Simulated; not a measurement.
# States across TaN/AlN/HfN

The density of states of TaN/AlN/HfN, layer by layer along the current (PBE). Dotted lines bound the barrier, the dashed one is the Fermi level; the scale's end colour stands for higher values too. The parts are TaN rock salt (001), AlN zinc blende (001) and HfN rock salt (001). To fit on one net, parts of the stack are strained in the plane by up to 2.4 %. Spin–orbit coupling is left out. The barrier's end planes leave it with Al₅N₄ in the cell rather than whole units of AlN. The stack stands between vacuum, so its outermost layers are free surfaces.

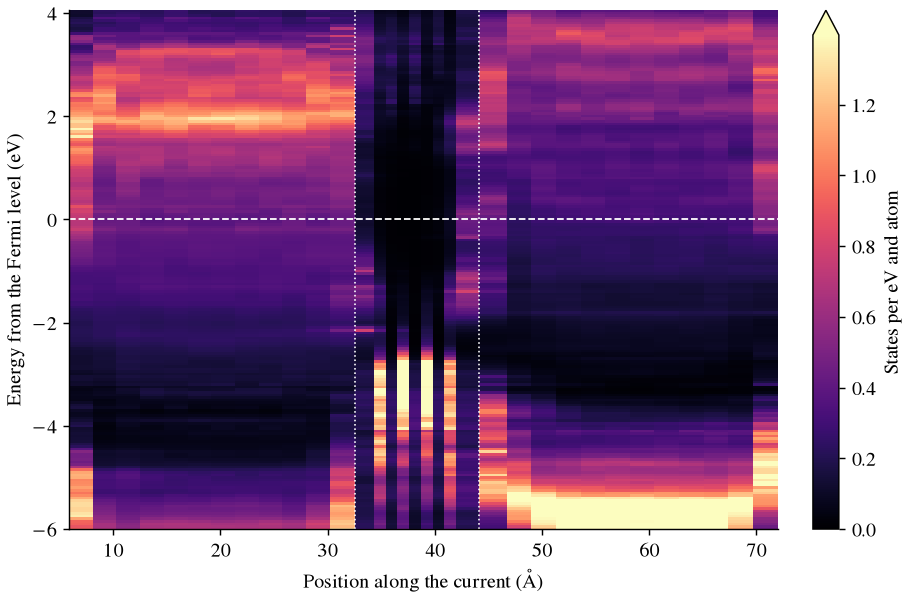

Within 0.15 eV of the Fermi level the layers inside the left electrode have about 0.40 states per eV and atom and those inside the right one about 0.30; the barrier's first layer has 0.12 (Al), its last one 0.47 (Al), and those between them 0.0042 to 0.088 (N) and 0.0042 to 0.033 (Al). States of a metal reach a little way into an insulator beside it; here few of them are left in the middle. Only some of the empty bands were computed, so the map stops below the last of them and may lack states near its top.

Run time: 10 min on 8 threads of Arm Neoverse V2, shared host (SCF, transmission and DOS, PBE, Hf12Ta12Al5N28, 57 atoms, k-mesh 10×10×1, cutoff 420 eV).
